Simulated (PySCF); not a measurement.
**Fm⁶⁴⁺: atomic calculation**

System: Fm⁶⁴⁺, configuration 1s2 2s2 2p6 3s2 3p6 3d10 4s2 4p6, multiplicity 1.
Method: unrestricted r2SCAN, even-tempered 17s11p7d4f4g, non-relativistic, point nucleus (PySCF).

**Input**
```python
from pyscf import gto, scf, dft, mp, cc
mol = gto.M(atom="Fm 0 0 0", charge=64, spin=0, symmetry="D2h",
            basis=gto.etbs([(0, 17, 11, 2.5), (1, 11, 14, 2.5), (2, 7, 25, 2.5), (3, 4, 69, 2.7), (4, 4, 100, 2.7)]))
mf = dft.UKS(mol, xc="R2SCAN")
mf.irrep_nelec = {'Ag': (6, 6), 'B1g': (1, 1), 'B2g': (1, 1), 'B3g': (1, 1), 'B1u': (3, 3), 'B2u': (3, 3), 'B3u': (3, 3)}
mf.kernel()
```

The script is an equivalent of what the driver set up; the driver started from orbitals of its own, so the log can be shorter than this script's would be, and it computed the properties (radii, ⟨L²⟩, response) afterwards. It held the occupations shell by shell, which the script's counts by irreducible representation don't always enforce.

Hardware: 1 CPU thread, shared host.

**The program's output (extracts)**
```
damping factor = 0
level_shift factor = 0
DIIS = <class 'pyscf.scf.diis.CDIIS'>
diis_start_cycle = 1
diis_space = 10
diis_damp = 0
SCF conv_tol = 1e-09
SCF conv_tol_grad = None
number electrons alpha = 18  beta = 18
XC functionals = R2SCAN
    J. W. Furness, A. D. Kaplan, J. Ning, J. P. Perdew, and J. Sun.,  J. Phys. Chem. Lett. 11, 8208-8215 (2020)
    J. W. Furness, A. D. Kaplan, J. Ning, J. P. Perdew, and J. Sun.,  J. Phys. Chem. Lett. 11, 9248-9248 (2020)
    J. W. Furness, A. D. Kaplan, J. Ning, J. P. Perdew, and J. Sun.,  J. Phys. Chem. Lett. 11, 8208-8215 (2020)
    J. W. Furness, A. D. Kaplan, J. Ning, J. P. Perdew, and J. Sun.,  J. Phys. Chem. Lett. 11, 9248-9248 (2020)
cycle= 1 E= -27814.0551761142  delta_E= -0.00736  |g|= 0.0249  |ddm|= 0.0727
cycle= 2 E= -27814.0551783999  delta_E= -2.29e-06  |g|= 0.00344  |ddm|= 0.00122
cycle= 3 E= -27814.0551784428  delta_E= -4.29e-08  |g|= 8.65e-05  |ddm|= 0.000151
cycle= 4 E= -27814.0551784429  delta_E= -8.37e-11  |g|= 8.91e-07  |ddm|= 2.16e-06
converged SCF energy = -27814.0551784429  <S^2> = -1.7763568e-14  2S+1 = 1
```

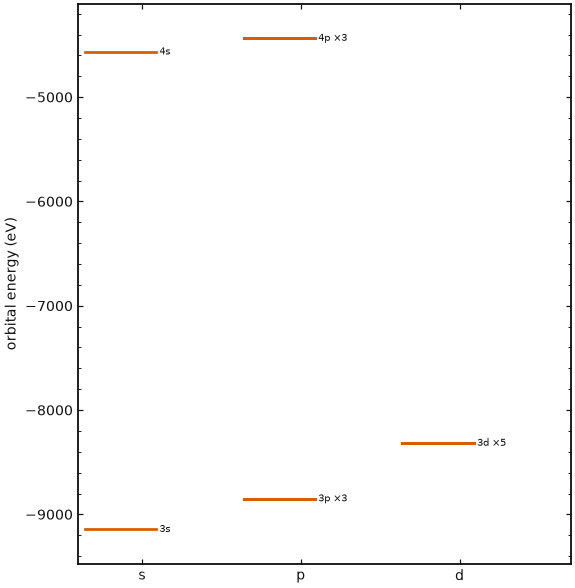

*Orbital energies of the mean field, from the top down to −9144 eV, by angular momentum; ×n counts the orbitals under one label.*

The highest filled orbital is 4p at −4436 eV, the lowest empty one d at −4150 eV.

**Results in brief**

```tsv
quantity	value
outcome	converged
total energy	−27814.0552 hartree
kinetic energy	27793.3558 hartree
SCF iterations	4
CPU time	2.5 s (integrals apart)
```

**Remarks**

Relativity is left out, which matters for an atom this heavy.
